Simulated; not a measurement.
# Molecular dynamics of Si2H8O (part 1 of 3)

The run: molecular dynamics of Si2H8O. Method and program: RKS r2SCAN/def2-SVP.

It belongs to a series of runs on one base structure; here: dynamics from the highest image of the converged band. Figures and captions count atoms from 1; the log counts them from 0 in places.

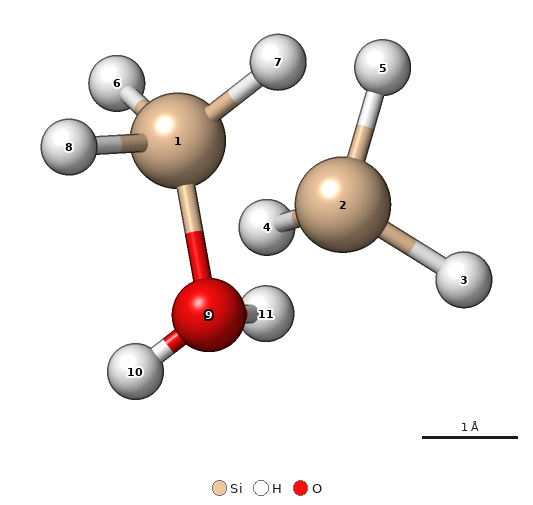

The input geometry (ball-and-stick view, seen at a tilt; atoms are numbered from 1 in the order of the input). Bond lengths as drawn: H–O 0.98 to 1.08 Å, H–Si 1.48 to 1.51 Å and O–Si 1.90 Å.

Results in brief

```tsv
quantity	value
outcome	finished
mean temperature over the second half	1650 K
trajectory	191 steps, 95.5 fs
ensemble	nve
temperature in the input	100.0 K
time step	0.5 fs
potential energy (last step)	−17923.0996 eV
mean-field energy (last step)	−17923.0996 eV
largest force (length of the vector) (last step)	3.212 eV/Å
hardware	2 threads of Arm Neoverse V2, 24 GiB of memory available, shared host
wall time	7.1 min (CPU time 14 min)
peak memory	0.14 GiB
```

Remarks

So short a trajectory is not equilibrated.

The input
```yaml
crystal:
  periodic: [false, false, false]
  atoms:
    - { symbol: Si, position_ang: [-0.318329, 0.078423, -0.095038] }
    - { symbol: Si, position_ang: [-0.105509, 0.200534, 2.676927] }
    - { symbol: H, position_ang: [-0.956962, 0.656749, 3.83516] }
    - { symbol: H, position_ang: [0.637398, -1.01459, 3.162659] }
    - { symbol: H, position_ang: [0.937042, 1.269634, 2.5045] }
    - { symbol: H, position_ang: [1.012116, -0.546088, 0.181787] }
    - { symbol: H, position_ang: [-0.31488, 1.559373, -0.167683] }
    - { symbol: H, position_ang: [-0.634122, -0.42529, -1.480853] }
    - { symbol: O, position_ang: [-2.030886, -0.530273, 0.448245] }
    - { symbol: H, position_ang: [-2.255106, -1.451374, 0.211932] }
    - { symbol: H, position_ang: [-1.660365, -0.426798, 1.457663] }
basis:
  gaussian: { orbitals: def2-SVP }
hamiltonian:
  xc: r2scan
md:
  timestep: 0.5
  n_steps: 191
  ensemble: nve
  temperature: 100.0
  initial_velocities: maxwell_boltzmann
  seed: 8001
```

Launched with:
```bash
dft run input.yaml --threads 2 --pin off --max-ram 3072MiB --backend cpu --events-out ev --progress --plain --runs-dir out
```

The program's output
```
Engine: dft, aarch64-unknown-linux-gnu
Functional definition: r2SCAN
  parameter k0 = 0.174
  parameter k1 = 0.065
  parameter a1 = 4.9479
  exchange = r2scan_x(k0 = k0, k1 = k1, a1 = a1)
  correlation = r2scan_c
999 factors; their error is unknown
mean field evaluation 1: about -17918.2536 eV, gradient 3.9e1 eV
mean field evaluation 2: about -17913.2170 eV, gradient 6.7e1 eV
mean field evaluation 4: about -17921.2417 eV, gradient 1.9e0 eV
mean field evaluation 8: about -17921.1813 eV, gradient 4.5e-2 eV
mean field -17921.18133519 eV, -658.5912666552 hartree, gradient 3.9e-5 eV, S^2 0.000000; 0 other end points of the search recorded, 0 dependent functions left out
the calculation of the forces begins
reference -17921.18134583 eV, -658.5912670464 hartree; 22, 22 occupied and 68, 68 virtual orbitals, 999 factors
md step     0: t =     0.00 fs  T =   100.0 K  F+E_penalty+E_count = -17921.18133519 eV  E_kin = 0.116334 eV  conserved = -17921.06500119 eV  (25 SCF iters)
these checks for a lower state are left out or cut short: starts, cluster_reference, orbital_swaps, neighbouring_geometries, increment
999 factors; their error is unknown
mean field evaluation 16: about -17921.2545 eV, gradient 5.4e-1 eV
mean field -17921.17982426 eV, -658.5912111296 hartree, gradient 7.4e-6 eV, S^2 0.000000; 0 other end points of the search recorded, 0 dependent functions left out
the calculation of the forces begins
reference -17921.17983491 eV, -658.5912115210 hartree; 22, 22 occupied and 68, 68 virtual orbitals, 999 factors
md step     1: t =     0.50 fs  T =    98.7 K  F+E_penalty+E_count = -17921.17982426 eV  E_kin = 0.114838 eV  conserved = -17921.06498630 eV  (31 SCF iters)
[... from here on the SCF iterations and repeated set-up lines of each step are left out, up to the last step ...]
md step     2: t =     1.00 fs  T =    94.8 K  F+E_penalty+E_count = -17921.17528822 eV  E_kin = 0.110342 eV  conserved = -17921.06494614 eV  (31 SCF iters)
md step     3: t =     1.50 fs  T =    88.9 K  F+E_penalty+E_count = -17921.16836218 eV  E_kin = 0.103476 eV  conserved = -17921.06488655 eV  (31 SCF iters)
md step     4: t =     2.00 fs  T =    81.8 K  F+E_penalty+E_count = -17921.15998239 eV  E_kin = 0.095165 eV  conserved = -17921.06481782 eV  (30 SCF iters)
md step     5: t =     2.50 fs  T =    74.3 K  F+E_penalty+E_count = -17921.15122949 eV  E_kin = 0.086478 eV  conserved = -17921.06475122 eV  (31 SCF iters)
md step     6: t =     3.00 fs  T =    67.4 K  F+E_penalty+E_count = -17921.14315404 eV  E_kin = 0.078457 eV  conserved = -17921.06469741 eV  (31 SCF iters)
md step     7: t =     3.50 fs  T =    61.8 K  F+E_penalty+E_count = -17921.13661456 eV  E_kin = 0.071952 eV  conserved = -17921.06466248 eV  (31 SCF iters)
md step     8: t =     4.00 fs  T =    58.0 K  F+E_penalty+E_count = -17921.13216634 eV  E_kin = 0.067516 eV  conserved = -17921.06465002 eV  (31 SCF iters)
md step     9: t =     4.50 fs  T =    56.2 K  F+E_penalty+E_count = -17921.13000890 eV  E_kin = 0.065350 eV  conserved = -17921.06465883 eV  (31 SCF iters)
md step    10: t =     5.00 fs  T =    56.1 K  F+E_penalty+E_count = -17921.13000134 eV  E_kin = 0.065317 eV  conserved = -17921.06468388 eV  (31 SCF iters)
md step    11: t =     5.50 fs  T =    57.6 K  F+E_penalty+E_count = -17921.13173296 eV  E_kin = 0.067013 eV  conserved = -17921.06471970 eV  (31 SCF iters)
md step    12: t =     6.00 fs  T =    60.1 K  F+E_penalty+E_count = -17921.13462160 eV  E_kin = 0.069863 eV  conserved = -17921.06475843 eV  (31 SCF iters)
md step    13: t =     6.50 fs  T =    63.0 K  F+E_penalty+E_count = -17921.13803044 eV  E_kin = 0.073237 eV  conserved = -17921.06479333 eV  (30 SCF iters)
md step    14: t =     7.00 fs  T =    65.8 K  F+E_penalty+E_count = -17921.14137742 eV  E_kin = 0.076559 eV  conserved = -17921.06481846 eV  (30 SCF iters)
md step    15: t =     7.50 fs  T =    68.3 K  F+E_penalty+E_count = -17921.14423098 eV  E_kin = 0.079402 eV  conserved = -17921.06482933 eV  (29 SCF iters)
md step    16: t =     8.00 fs  T =    70.1 K  F+E_penalty+E_count = -17921.14638243 eV  E_kin = 0.081559 eV  conserved = -17921.06482357 eV  (26 SCF iters)
md step    17: t =     8.50 fs  T =    71.4 K  F+E_penalty+E_count = -17921.14788677 eV  E_kin = 0.083087 eV  conserved = -17921.06480025 eV  (29 SCF iters)
md step    18: t =     9.00 fs  T =    72.5 K  F+E_penalty+E_count = -17921.14907063 eV  E_kin = 0.084308 eV  conserved = -17921.06476237 eV  (29 SCF iters)
md step    19: t =     9.50 fs  T =    73.7 K  F+E_penalty+E_count = -17921.15049621 eV  E_kin = 0.085782 eV  conserved = -17921.06471421 eV  (29 SCF iters)
md step    20: t =    10.00 fs  T =    75.8 K  F+E_penalty+E_count = -17921.15289246 eV  E_kin = 0.088231 eV  conserved = -17921.06466138 eV  (29 SCF iters)
md step    21: t =    10.50 fs  T =    79.5 K  F+E_penalty+E_count = -17921.15706193 eV  E_kin = 0.092452 eV  conserved = -17921.06461027 eV  (29 SCF iters)
md step    22: t =    11.00 fs  T =    85.3 K  F+E_penalty+E_count = -17921.16378232 eV  E_kin = 0.099216 eV  conserved = -17921.06456651 eV  (29 SCF iters)
md step    23: t =    11.50 fs  T =    93.9 K  F+E_penalty+E_count = -17921.17372493 eV  E_kin = 0.109194 eV  conserved = -17921.06453106 eV  (29 SCF iters)
md step    24: t =    12.00 fs  T =   105.7 K  F+E_penalty+E_count = -17921.18742159 eV  E_kin = 0.122917 eV  conserved = -17921.06450468 eV  (29 SCF iters)
md step    25: t =    12.50 fs  T =   121.0 K  F+E_penalty+E_count = -17921.20527455 eV  E_kin = 0.140792 eV  conserved = -17921.06448259 eV  (29 SCF iters)
md step    26: t =    13.00 fs  T =   140.3 K  F+E_penalty+E_count = -17921.22762678 eV  E_kin = 0.163168 eV  conserved = -17921.06445861 eV  (29 SCF iters)
md step    27: t =    13.50 fs  T =   163.7 K  F+E_penalty+E_count = -17921.25486448 eV  E_kin = 0.190438 eV  conserved = -17921.06442661 eV  (30 SCF iters)
md step    28: t =    14.00 fs  T =   191.8 K  F+E_penalty+E_count = -17921.28752479 eV  E_kin = 0.223143 eV  conserved = -17921.06438187 eV  (30 SCF iters)
md step    29: t =    14.50 fs  T =   225.3 K  F+E_penalty+E_count = -17921.32637350 eV  E_kin = 0.262049 eV  conserved = -17921.06432495 eV  (30 SCF iters)
md step    30: t =    15.00 fs  T =   264.9 K  F+E_penalty+E_count = -17921.37240802 eV  E_kin = 0.308142 eV  conserved = -17921.06426607 eV  (30 SCF iters)
md step    31: t =    15.50 fs  T =   311.6 K  F+E_penalty+E_count = -17921.42673516 eV  E_kin = 0.362509 eV  conserved = -17921.06422597 eV  (29 SCF iters)
md step    32: t =    16.00 fs  T =   366.2 K  F+E_penalty+E_count = -17921.49028048 eV  E_kin = 0.426040 eV  conserved = -17921.06424037 eV  (28 SCF iters)
md step    33: t =    16.50 fs  T =   428.9 K  F+E_penalty+E_count = -17921.56328067 eV  E_kin = 0.498918 eV  conserved = -17921.06436315 eV  (28 SCF iters)
md step    34: t =    17.00 fs  T =   498.5 K  F+E_penalty+E_count = -17921.64453107 eV  E_kin = 0.579868 eV  conserved = -17921.06466326 eV  (27 SCF iters)
md step    35: t =    17.50 fs  T =   571.8 K  F+E_penalty+E_count = -17921.73045258 eV  E_kin = 0.665251 eV  conserved = -17921.06520201 eV  (28 SCF iters)
md step    36: t =    18.00 fs  T =   643.2 K  F+E_penalty+E_count = -17921.81423739 eV  E_kin = 0.748216 eV  conserved = -17921.06602133 eV  (28 SCF iters)
md step    37: t =    18.50 fs  T =   703.5 K  F+E_penalty+E_count = -17921.88549515 eV  E_kin = 0.818448 eV  conserved = -17921.06704727 eV  (28 SCF iters)
md step    38: t =    19.00 fs  T =   742.2 K  F+E_penalty+E_count = -17921.93144433 eV  E_kin = 0.863384 eV  conserved = -17921.06806031 eV  (28 SCF iters)
md step    39: t =    19.50 fs  T =   749.5 K  F+E_penalty+E_count = -17921.94050326 eV  E_kin = 0.871885 eV  conserved = -17921.06861829 eV  (28 SCF iters)
md step    40: t =    20.00 fs  T =   722.6 K  F+E_penalty+E_count = -17921.90882773 eV  E_kin = 0.840662 eV  conserved = -17921.06816620 eV  (28 SCF iters)
md step    41: t =    20.50 fs  T =   671.6 K  F+E_penalty+E_count = -17921.84779000 eV  E_kin = 0.781312 eV  conserved = -17921.06647779 eV  (28 SCF iters)
md step    42: t =    21.00 fs  T =   621.2 K  F+E_penalty+E_count = -17921.78665528 eV  E_kin = 0.722631 eV  conserved = -17921.06402401 eV  (27 SCF iters)
md step    43: t =    21.50 fs  T =   603.6 K  F+E_penalty+E_count = -17921.76432014 eV  E_kin = 0.702181 eV  conserved = -17921.06213906 eV  (28 SCF iters)
md step    44: t =    22.00 fs  T =   642.6 K  F+E_penalty+E_count = -17921.80965852 eV  E_kin = 0.747552 eV  conserved = -17921.06210671 eV  (28 SCF iters)
md step    45: t =    22.50 fs  T =   738.4 K  F+E_penalty+E_count = -17921.92307664 eV  E_kin = 0.859017 eV  conserved = -17921.06405999 eV  (27 SCF iters)
md step    46: t =    23.00 fs  T =   866.4 K  F+E_penalty+E_count = -17922.07472231 eV  E_kin = 1.007881 eV  conserved = -17921.06684082 eV  (28 SCF iters)
md step    47: t =    23.50 fs  T =   990.4 K  F+E_penalty+E_count = -17922.22121795 eV  E_kin = 1.152208 eV  conserved = -17921.06901033 eV  (28 SCF iters)
md step    48: t =    24.00 fs  T =  1080.5 K  F+E_penalty+E_count = -17922.32690606 eV  E_kin = 1.257038 eV  conserved = -17921.06986845 eV  (27 SCF iters)
md step    49: t =    24.50 fs  T =  1122.5 K  F+E_penalty+E_count = -17922.37531137 eV  E_kin = 1.305793 eV  conserved = -17921.06951790 eV  (28 SCF iters)
md step    50: t =    25.00 fs  T =  1117.5 K  F+E_penalty+E_count = -17922.36854850 eV  E_kin = 1.300085 eV  conserved = -17921.06846327 eV  (27 SCF iters)
md step    51: t =    25.50 fs  T =  1077.3 K  F+E_penalty+E_count = -17922.32044148 eV  E_kin = 1.253256 eV  conserved = -17921.06718579 eV  (28 SCF iters)
md step    52: t =    26.00 fs  T =  1017.2 K  F+E_penalty+E_count = -17922.24929617 eV  E_kin = 1.183305 eV  conserved = -17921.06599101 eV  (28 SCF iters)
md step    53: t =    26.50 fs  T =   952.4 K  F+E_penalty+E_count = -17922.17299910 eV  E_kin = 1.107984 eV  conserved = -17921.06501532 eV  (28 SCF iters)
md step    54: t =    27.00 fs  T =   895.9 K  F+E_penalty+E_count = -17922.10657730 eV  E_kin = 1.042275 eV  conserved = -17921.06430195 eV  (26 SCF iters)
md step    55: t =    27.50 fs  T =   857.4 K  F+E_penalty+E_count = -17922.06126983 eV  E_kin = 0.997424 eV  conserved = -17921.06384573 eV  (28 SCF iters)
md step    56: t =    28.00 fs  T =   843.1 K  F+E_penalty+E_count = -17922.04439809 eV  E_kin = 0.980768 eV  conserved = -17921.06363002 eV  (28 SCF iters)
md step    57: t =    28.50 fs  T =   856.0 K  F+E_penalty+E_count = -17922.05950186 eV  E_kin = 0.995860 eV  conserved = -17921.06364171 eV  (27 SCF iters)
md step    58: t =    29.00 fs  T =   896.2 K  F+E_penalty+E_count = -17922.10648628 eV  E_kin = 1.042610 eV  conserved = -17921.06387617 eV  (28 SCF iters)
md step    59: t =    29.50 fs  T =   960.5 K  F+E_penalty+E_count = -17922.18169397 eV  E_kin = 1.117361 eV  conserved = -17921.06433257 eV  (28 SCF iters)
md step    60: t =    30.00 fs  T =  1042.6 K  F+E_penalty+E_count = -17922.27795983 eV  E_kin = 1.212955 eV  conserved = -17921.06500485 eV  (28 SCF iters)
md step    61: t =    30.50 fs  T =  1133.7 K  F+E_penalty+E_count = -17922.38477765 eV  E_kin = 1.318899 eV  conserved = -17921.06587843 eV  (27 SCF iters)
md step    62: t =    31.00 fs  T =  1222.2 K  F+E_penalty+E_count = -17922.48875668 eV  E_kin = 1.421891 eV  conserved = -17921.06686576 eV  (27 SCF iters)
md step    63: t =    31.50 fs  T =  1295.5 K  F+E_penalty+E_count = -17922.57495885 eV  E_kin = 1.507138 eV  conserved = -17921.06782067 eV  (27 SCF iters)
md step    64: t =    32.00 fs  T =  1341.8 K  F+E_penalty+E_count = -17922.62942672 eV  E_kin = 1.560941 eV  conserved = -17921.06848550 eV  (27 SCF iters)
md step    65: t =    32.50 fs  T =  1353.6 K  F+E_penalty+E_count = -17922.64315180 eV  E_kin = 1.574647 eV  conserved = -17921.06850519 eV  (26 SCF iters)
md step    66: t =    33.00 fs  T =  1331.9 K  F+E_penalty+E_count = -17922.61705813 eV  E_kin = 1.549413 eV  conserved = -17921.06764470 eV  (27 SCF iters)
md step    67: t =    33.50 fs  T =  1289.0 K  F+E_penalty+E_count = -17922.56548008 eV  E_kin = 1.499537 eV  conserved = -17921.06594330 eV  (26 SCF iters)
md step    68: t =    34.00 fs  T =  1247.1 K  F+E_penalty+E_count = -17922.51481537 eV  E_kin = 1.450838 eV  conserved = -17921.06397702 eV  (27 SCF iters)
md step    69: t =    34.50 fs  T =  1231.0 K  F+E_penalty+E_count = -17922.49470147 eV  E_kin = 1.432014 eV  conserved = -17921.06268731 eV  (27 SCF iters)
md step    70: t =    35.00 fs  T =  1256.4 K  F+E_penalty+E_count = -17922.52437771 eV  E_kin = 1.461621 eV  conserved = -17921.06275656 eV  (26 SCF iters)
md step    71: t =    35.50 fs  T =  1322.6 K  F+E_penalty+E_count = -17922.60277937 eV  E_kin = 1.538672 eV  conserved = -17921.06410757 eV  (27 SCF iters)
md step    72: t =    36.00 fs  T =  1412.9 K  F+E_penalty+E_count = -17922.70966104 eV  E_kin = 1.643714 eV  conserved = -17921.06594753 eV  (27 SCF iters)
md step    73: t =    36.50 fs  T =  1503.8 K  F+E_penalty+E_count = -17922.81682405 eV  E_kin = 1.749407 eV  conserved = -17921.06741687 eV  (27 SCF iters)
md step    74: t =    37.00 fs  T =  1575.3 K  F+E_penalty+E_count = -17922.90073179 eV  E_kin = 1.832652 eV  conserved = -17921.06807974 eV  (24 SCF iters)
md step    75: t =    37.50 fs  T =  1617.1 K  F+E_penalty+E_count = -17922.94929211 eV  E_kin = 1.881285 eV  conserved = -17921.06800663 eV  (27 SCF iters)
md step    76: t =    38.00 fs  T =  1628.2 K  F+E_penalty+E_count = -17922.96165894 eV  E_kin = 1.894202 eV  conserved = -17921.06745664 eV  (27 SCF iters)
md step    77: t =    38.50 fs  T =  1614.1 K  F+E_penalty+E_count = -17922.94447718 eV  E_kin = 1.877738 eV  conserved = -17921.06673895 eV  (28 SCF iters)
md step    78: t =    39.00 fs  T =  1583.0 K  F+E_penalty+E_count = -17922.90757455 eV  E_kin = 1.841535 eV  conserved = -17921.06603938 eV  (27 SCF iters)
md step    79: t =    39.50 fs  T =  1543.4 K  F+E_penalty+E_count = -17922.86097939 eV  E_kin = 1.795524 eV  conserved = -17921.06545577 eV  (27 SCF iters)
md step    80: t =    40.00 fs  T =  1502.8 K  F+E_penalty+E_count = -17922.81333397 eV  E_kin = 1.748323 eV  conserved = -17921.06501109 eV  (27 SCF iters)
md step    81: t =    40.50 fs  T =  1467.0 K  F+E_penalty+E_count = -17922.77137317 eV  E_kin = 1.706674 eV  conserved = -17921.06469955 eV  (28 SCF iters)
md step    82: t =    41.00 fs  T =  1440.2 K  F+E_penalty+E_count = -17922.73991499 eV  E_kin = 1.675417 eV  conserved = -17921.06449847 eV  (27 SCF iters)
md step    83: t =    41.50 fs  T =  1425.0 K  F+E_penalty+E_count = -17922.72211065 eV  E_kin = 1.657725 eV  conserved = -17921.06438593 eV  (28 SCF iters)
md step    84: t =    42.00 fs  T =  1423.0 K  F+E_penalty+E_count = -17922.71973900 eV  E_kin = 1.655395 eV  conserved = -17921.06434373 eV  (28 SCF iters)
md step    85: t =    42.50 fs  T =  1434.7 K  F+E_penalty+E_count = -17922.73345949 eV  E_kin = 1.669100 eV  conserved = -17921.06435971 eV  (27 SCF iters)
md step    86: t =    43.00 fs  T =  1460.1 K  F+E_penalty+E_count = -17922.76298816 eV  E_kin = 1.698560 eV  conserved = -17921.06442843 eV  (28 SCF iters)
md step    87: t =    43.50 fs  T =  1498.0 K  F+E_penalty+E_count = -17922.80719249 eV  E_kin = 1.742643 eV  conserved = -17921.06454916 eV  (27 SCF iters)
md step    88: t =    44.00 fs  T =  1546.7 K  F+E_penalty+E_count = -17922.86409774 eV  E_kin = 1.799365 eV  conserved = -17921.06473237 eV  (28 SCF iters)
md step    89: t =    44.50 fs  T =  1603.8 K  F+E_penalty+E_count = -17922.93075706 eV  E_kin = 1.865758 eV  conserved = -17921.06499930 eV  (27 SCF iters)
md step    90: t =    45.00 fs  T =  1665.5 K  F+E_penalty+E_count = -17923.00296162 eV  E_kin = 1.937578 eV  conserved = -17921.06538353 eV  (27 SCF iters)
md step    91: t =    45.50 fs  T =  1726.9 K  F+E_penalty+E_count = -17923.07486014 eV  E_kin = 2.008957 eV  conserved = -17921.06590349 eV  (28 SCF iters)
md step    92: t =    46.00 fs  T =  1781.2 K  F+E_penalty+E_count = -17923.13872128 eV  E_kin = 2.072152 eV  conserved = -17921.06656921 eV  (25 SCF iters)
md step    93: t =    46.50 fs  T =  1820.3 K  F+E_penalty+E_count = -17923.18496991 eV  E_kin = 2.117627 eV  conserved = -17921.06734303 eV  (27 SCF iters)
md step    94: t =    47.00 fs  T =  1835.2 K  F+E_penalty+E_count = -17923.20300628 eV  E_kin = 2.134930 eV  conserved = -17921.06807625 eV  (27 SCF iters)
md step    95: t =    47.50 fs  T =  1818.0 K  F+E_penalty+E_count = -17923.18351202 eV  E_kin = 2.114983 eV  conserved = -17921.06852918 eV  (27 SCF iters)
md step    96: t =    48.00 fs  T =  1765.6 K  F+E_penalty+E_count = -17923.12236144 eV  E_kin = 2.054033 eV  conserved = -17921.06832803 eV  (27 SCF iters)
md step    97: t =    48.50 fs  T =  1683.5 K  F+E_penalty+E_count = -17923.02572934 eV  E_kin = 1.958512 eV  conserved = -17921.06721774 eV  (27 SCF iters)
md step    98: t =    49.00 fs  T =  1588.8 K  F+E_penalty+E_count = -17922.91356182 eV  E_kin = 1.848277 eV  conserved = -17921.06528493 eV  (27 SCF iters)
md step    99: t =    49.50 fs  T =  1507.8 K  F+E_penalty+E_count = -17922.81734219 eV  E_kin = 1.754121 eV  conserved = -17921.06322103 eV  (27 SCF iters)
```
